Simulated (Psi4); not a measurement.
# BF$_{3}$: single-point calculation

- system: BF$_{3}$, SMILES FB(F)F
- method: B3LYP/def2-TZVPD, RKS (Psi4 1.11)

The geometry comes from this level: PBE0-D4/def2-TZVP.

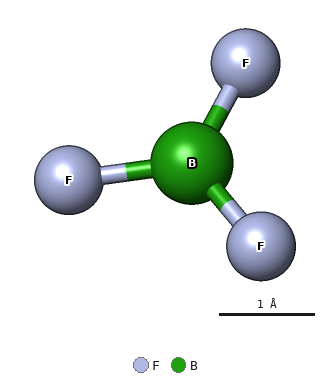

Figure 1. The structure as given in the input (ball-and-stick view, seen at a tilt). Bond lengths as drawn: B–F 1.31 Å.

**Input (bf3.dat)**
```
memory 1600 MB

molecule {
  F      0.543870     0.210740     1.174280
  B      0.000020     0.000000     0.000010
  F     -0.265170    -1.223510    -0.389620
  F     -0.278730     1.012770    -0.784660
  units angstrom
  symmetry c1
}

set {
  puream true
  scf_type df
  dft_radial_points 99
  dft_spherical_points 590
  d_convergence 1e-08
  e_convergence 1e-08
}

e_tot, wfn = energy("b3lyp/def2-TZVPD", return_wfn=True)
print_variables()
```

Machine: 1 thread of AMD EPYC (Zen 3), 24 GiB of memory available, shared host.

Launched with:
```bash
psi4 bf3.dat bf3.out -n 1
```

**The program's output**
```
Psi4 1.11 release

   => Loading Basis Set <=

    Name: DEF2-TZVPD
    Role: ORBITAL
    Keyword: BASIS

         ---------------------------------------------------------
                                   SCF
                              RKS Reference
                        1 Threads,   1525 MiB Core
         ---------------------------------------------------------

  ==> Geometry <==

    Molecular point group: c1
    Full point group: C1

    Geometry (in Angstrom), charge = 0, multiplicity = 1:

       Center              X                  Y                   Z               Mass
    ------------   -----------------  -----------------  -----------------  -----------------
         F            0.543875143276     0.210740000000     1.174278381092    18.998403162730
         B            0.000025143276     0.000000000000     0.000008381092    11.009305360000
         F           -0.265164856724    -1.223510000000    -0.389621618908    18.998403162730
         F           -0.278724856724     1.012770000000    -0.784661618908    18.998403162730

  Running in c1 symmetry.

  Rotational constants: A =      0.34411  B =      0.34409  C =      0.17205 [cm^-1]
  Rotational constants: A =  10316.13909  B =  10315.60896  C =   5157.93701 [MHz]
  Nuclear repulsion =  111.109146270774374

  Charge       = 0
  Multiplicity = 1
  Electrons    = 32
  Nalpha       = 16
  Nbeta        = 16

  ==> Algorithm <==

  SCF Algorithm Type is DF.
  DIIS enabled.
  MOM disabled.
  Fractional occupation disabled.
  Guess Type is SAD.
  Energy threshold   = 1.00e-08
  Density threshold  = 1.00e-08
  Integral threshold = 1.00e-12

  ==> Primary Basis <==

  Basis Set: DEF2-TZVPD
    Blend: DEF2-TZVPD
    Number of shells: 55
    Number of basis functions: 157
    Number of Cartesian functions: 181
    Spherical Harmonics?: true
    Max angular momentum: 3

  ==> DFT Potential <==

   => LibXC <=

    Version 7.1.2

   => Composite Functional: B3LYP <=

    B3LYP Hyb-GGA Exchange-Correlation Functional

    Deriv               =              1
    GGA                 =           TRUE
    Meta                =          FALSE

    Exchange Hybrid     =           TRUE
    MP2 Hybrid          =          FALSE

   => Exchange Functionals <=

    0.0800   Slater exchange
    0.7200         Becke 88

   => Exact (HF) Exchange <=

    0.2000               HF

   => Correlation Functionals <=

    0.1900   Vosko, Wilk & Nusair (VWN5_RPA)
    0.8100   Lee, Yang & Parr

   => LibXC Density Thresholds  <==

    XC_HYB_GGA_XC_B3LYP:  1.00E-15

   => Molecular Quadrature <=

    Radial Scheme          =       TREUTLER
    Pruning Scheme         =           NONE
    Nuclear Scheme         =       TREUTLER

    Blocking Scheme        =         OCTREE
    BS radius alpha        =              1
    Pruning alpha          =              1
    Radial Points          =             99
    Spherical Points       =            590
    Total Points           =         228387
    Total Blocks           =           1714
    Max Points             =            256
    Max Functions          =            153
    Weights Tolerance      =       1.00E-15

   => Loading Basis Set <=

    Name: (DEF2-TZVPD AUX)
    Role: JKFIT
    Keyword: DF_BASIS_SCF

  ==> Integral Setup <==

  DFHelper Memory: AOs need 0.061 GiB; user supplied 0.289 GiB.
  SCF_SUBTYPE=INCORE selected. In-core MEM_DF algorithm will be used.
  Using in-core AOs.

  ==> MemDFJK: Density-Fitted J/K Matrices <==

    J tasked:                   Yes
    K tasked:                   Yes
    wK tasked:                   No
    Memory [MiB]:               295
    Algorithm:                 Core
    Schwarz Cutoff:           1E-12
    Mask sparsity (%):       1.1116
    Fitting Condition:        1E-10

   => Auxiliary Basis Set <=

  Basis Set: (DEF2-TZVPD AUX)
    Blend: DEF2-UNIVERSAL-JKFIT
    Number of shells: 100
    Number of basis functions: 306
    Number of Cartesian functions: 368
    Spherical Harmonics?: true
    Max angular momentum: 4

  Cached 100.0% of DFT collocation blocks in 0.829 [GiB].

  Minimum eigenvalue in the overlap matrix is 2.1864049532E-04.
  Reciprocal condition number of the overlap matrix is 2.6202515199E-05.
    Using symmetric orthogonalization.

  ==> Pre-Iterations <==

  SCF Guess: Superposition of Atomic Densities via on-the-fly atomic UHF (no occupation information).

   -------------------------
    Irrep   Nso     Nmo
   -------------------------
     A        157     157
   -------------------------
    Total     157     157
   -------------------------

  ==> Iterations <==

                           Total Energy        Delta E     RMS |[F,P]|

   @DF-RKS iter SAD:  -324.12808743409755   -3.24128e+02   0.00000e+00
   @DF-RKS iter   1:  -324.59917136143702   -4.71084e-01   4.14592e-03 DIIS/ADIIS
   @DF-RKS iter   2:  -324.48166884922460    1.17503e-01   5.94642e-03 DIIS/ADIIS
   @DF-RKS iter   3:  -324.71452366075675   -2.32855e-01   2.87962e-04 DIIS/ADIIS
   @DF-RKS iter   4:  -324.71526904295933   -7.45382e-04   3.04426e-05 DIIS
   @DF-RKS iter   5:  -324.71527642980436   -7.38685e-06   4.07413e-06 DIIS
   @DF-RKS iter   6:  -324.71527654626749   -1.16463e-07   1.91792e-07 DIIS
   @DF-RKS iter   7:  -324.71527654659872   -3.31227e-10   4.87400e-08 DIIS
   @DF-RKS iter   8:  -324.71527654660673   -8.01492e-12   3.60777e-08 DIIS
   @DF-RKS iter   9:  -324.71527654661463   -7.90124e-12   1.19108e-09 DIIS
  Energy and wave function converged.

  ==> Post-Iterations <==

   Electrons on quadrature grid:
      Ntotal   =   31.9999999271 ; deviation = -7.290e-08

    Orbital Energies [Eh]
    ---------------------

    Doubly Occupied:

       1A    -24.726012     2A    -24.726006     3A    -24.726002
       4A     -6.916545     5A     -1.283758     6A     -1.245132
       7A     -1.245123     8A     -0.619598     9A     -0.583473
      10A     -0.583469    11A     -0.544852    12A     -0.479439
      13A     -0.479437    14A     -0.470873    15A     -0.470867
      16A     -0.438797

    Virtual:

      17A     -0.018344    18A      0.013673    19A      0.050471
      20A      0.050471    21A      0.076079    22A      0.090783
      23A      0.102819    24A      0.102819    25A      0.108226
      26A      0.125335    27A      0.125336    28A      0.183190
      29A      0.183438    30A      0.194279    31A      0.194282
      32A      0.201993    33A      0.201993    34A      0.249759
      35A      0.264279    36A      0.264285    37A      0.289428
      38A      0.320972    39A      0.320973    40A      0.356674
      41A      0.409524    42A      0.409543    43A      0.510142
      44A      0.513222    45A      0.513226    46A      0.569254
      47A      0.572334    48A      0.572336    49A      0.573627
      50A      0.584720    51A      0.584725    52A      0.600863
      53A      0.600867    54A      0.622116    55A      0.625857
      56A      0.642654    57A      0.642655    58A      0.710501
      59A      0.710509    60A      0.822666    61A      0.845739
      62A      0.889177    63A      0.889183    64A      0.947280
      65A      0.951210    66A      0.951212    67A      1.051539
      68A      1.079549    69A      1.079554    70A      1.139588
      71A      1.160511    72A      1.207783    73A      1.207795
      74A      1.257246    75A      1.257252    76A      1.498976
      77A      1.521232    78A      1.521241    79A      1.724920
      80A      1.724922    81A      1.850867    82A      1.909939
      83A      1.909940    84A      1.954471    85A      1.982671
      86A      2.023380    87A      2.023383    88A      2.086779
      89A      2.086813    90A      2.198649    91A      2.264810
      92A      2.469666    93A      2.469684    94A      2.536763
      95A      2.536796    96A      2.746113    97A      2.823356
      98A      2.823370    99A      2.905024   100A      2.905031
     101A      2.916790   102A      2.946931   103A      2.989347
     104A      2.989354   105A      3.086806   106A      3.371829
     107A      3.605592   108A      3.605606   109A      3.608003
     110A      3.608006   111A      3.983991   112A      3.984000
     113A      4.084674   114A      4.550244   115A      4.740344
     116A      4.774994   117A      4.774997   118A      6.781645
     119A      6.811813   120A      6.811817   121A      6.817674
     122A      6.826655   123A      6.826655   124A      6.828219
     125A      6.924069   126A      6.924081   127A      7.008493
     128A      7.008511   129A      7.014133   130A      7.029433
     131A      7.029445   132A      7.033412   133A      7.246246
     134A      7.246248   135A      7.285787   136A      7.390574
     137A      7.390579   138A      7.577102   139A      8.389350
     140A      8.446728   141A      8.446731   142A      8.493509
     143A      8.493523   144A      8.567576   145A      8.681526
     146A      8.815945   147A      8.815947   148A      8.867421
     149A      8.867426   150A      8.943034   151A      8.943067
     152A      9.060446   153A      9.493441   154A     16.136105
     155A     57.595342   156A     57.595346   157A     57.643803

    Final Occupation by Irrep:
              A
    DOCC [    16 ]
    NA   [    16 ]
    NB   [    16 ]

  @DF-RKS Final Energy:  -324.71527654661463

   => Energetics <=

    Nuclear Repulsion Energy =            111.1091462707743744
    One-Electron Energy =                -671.9421578260311207
    Two-Electron Energy =                 264.8724121089419441
    DFT Exchange-Correlation Energy =     -28.7546771002998973
    Empirical Dispersion Energy =           0.0000000000000000
    VV10 Nonlocal Energy =                  0.0000000000000000
    Total Energy =                       -324.7152765466146320

Computation Completed

Properties will be evaluated at   0.000000,   0.000000,   0.000000 [a0]

Properties computed using the SCF density matrix

 Multipole Moments:

 ------------------------------------------------------------------------------------
     Multipole            Electronic (a.u.)      Nuclear  (a.u.)        Total (a.u.)
 ------------------------------------------------------------------------------------

 L = 1.  Multiply by 2.5417464519 to convert [e a0] to [Debye]
 Dipole X            :          0.0000728           -0.0000102            0.0000626
 Dipole Y            :          0.0000016            0.0000000            0.0000016
 Dipole Z            :          0.0000403           -0.0000034            0.0000369
 Magnitude           :                                                    0.0000727

 ------------------------------------------------------------------------------------

	total time  =         12 seconds =       0.20 minutes

  Variable Map:
  ----------------------------------------------------------------------------
  "CURRENT ENERGY"              =>    -324.715276546615
  "CURRENT REFERENCE ENERGY"    =>    -324.715276546615
  "DD SOLVATION ENERGY"         =>       0.000000000000
  "DFT FUNCTIONAL TOTAL ENERGY" =>    -324.715276546615
  "DFT TOTAL ENERGY"            =>    -324.715276546615
  "DFT VV10 ENERGY"             =>       0.000000000000
  "DFT XC ENERGY"               =>     -28.754677100300
  "GRID ELECTRONS ALPHA"        =>      15.999999963549
  "GRID ELECTRONS BETA"         =>      15.999999963549
  "GRID ELECTRONS TOTAL"        =>      31.999999927098
  "NUCLEAR REPULSION ENERGY"    =>     111.109146270774
  "ONE-ELECTRON ENERGY"         =>    -671.942157826031
  "PCM POLARIZATION ENERGY"     =>       0.000000000000
  "PE ENERGY"                   =>       0.000000000000
  "SCF ITERATION ENERGY"        =>    -324.715276546615
  "SCF ITERATIONS"              =>       9.000000000000
  "SCF TOTAL ENERGY"            =>    -324.715276546615
  "TWO-ELECTRON ENERGY"         =>     264.872412108942
  "XC GRID RADIAL POINTS"       =>      99.000000000000
  "XC GRID SPHERICAL POINTS"    =>     590.000000000000
  "XC GRID TOTAL POINTS"        =>  228387.000000000000

  Array Variable Map:
  ----------------------------------------------------------------------------
  "CURRENT DIPOLE"              =>       0.000062605793 ... 0.000036932574 1 by 3
  "SCF DIPOLE"                  =>       0.000062605793 ... 0.000036932574 1 by 3
  "SCF TOTAL ENERGIES"          =>    -324.128087434098 ... -324.715276546615 1 by 10

    Psi4 run time: 0:00:11.53
```

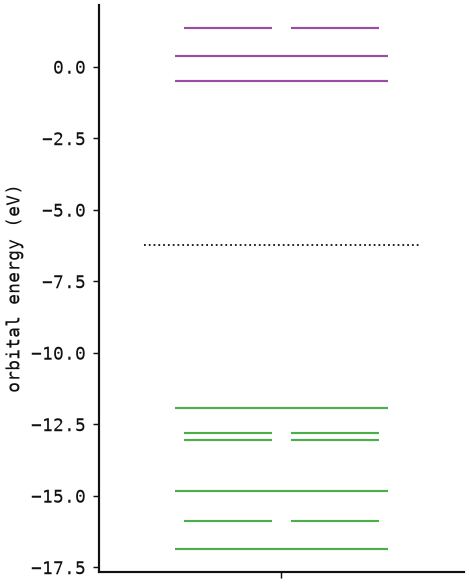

Figure 2. Orbital energies near the frontier; the dotted line parts filled from empty levels, and levels within 0.02 eV of each other stand side by side. Highest filled −11.94 eV, lowest empty −0.50 eV, 11.44 eV apart.

**Results in brief**

```json
{"quantity": "outcome", "value": "converged"}
{"quantity": "total energy", "value": "−324.715277 hartree"}
{"quantity": "basis functions", "value": "157"}
{"quantity": "HOMO", "value": "−11.94 eV"}
{"quantity": "LUMO", "value": "−0.50 eV"}
{"quantity": "dipole moment", "value": "0.00 D"}
{"quantity": "wall time", "value": "13 s"}
{"quantity": "peak memory", "value": "1.1 GiB"}
```
